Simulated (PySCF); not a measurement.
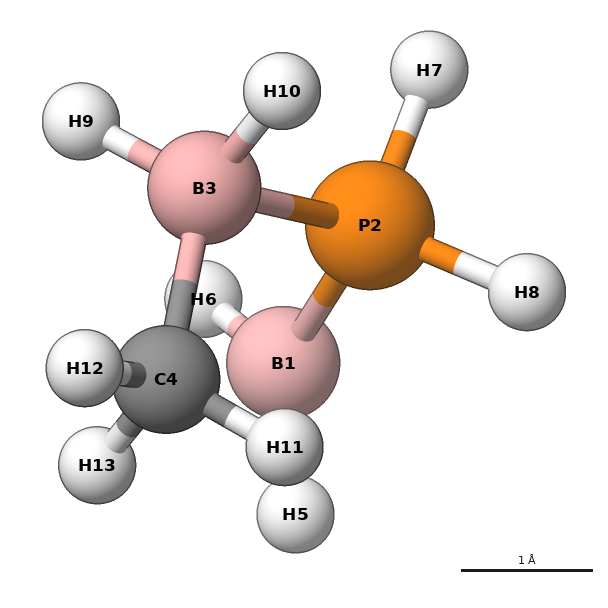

Orthographic view with a scale bar. The geometry was computed by an optimisation with GFN2-xTB. No frequency run is at hand to confirm it as a minimum.

Reconstruct the coordinates (Å) as seen: x to the right, y up, z towards the viewer, origin at the mean of the atomic positions.

```xyz
13
CH9B2P
B    0.22  -0.53  -2.02
P    0.89   0.53  -0.67
B   -0.38   0.82   0.82
C   -0.68  -0.65   1.45
H    0.31  -1.69  -1.94
H   -0.39  -0.04  -2.88
H    1.34   1.72  -1.20
H    2.09   0.02  -0.23
H   -1.33   1.32   0.30
H    0.21   1.56   1.54
H    0.23  -1.17   1.76
H   -1.30  -0.57   2.33
H   -1.21  -1.31   0.76
```

The PBE0/pcSseg-1 NMR shielding run behind this (13 atoms in its input) took 5.9 s on one thread of AMD EPYC 9R45, with a peak memory of 0.55 GiB. The host was shared with other jobs, which can slow a run.
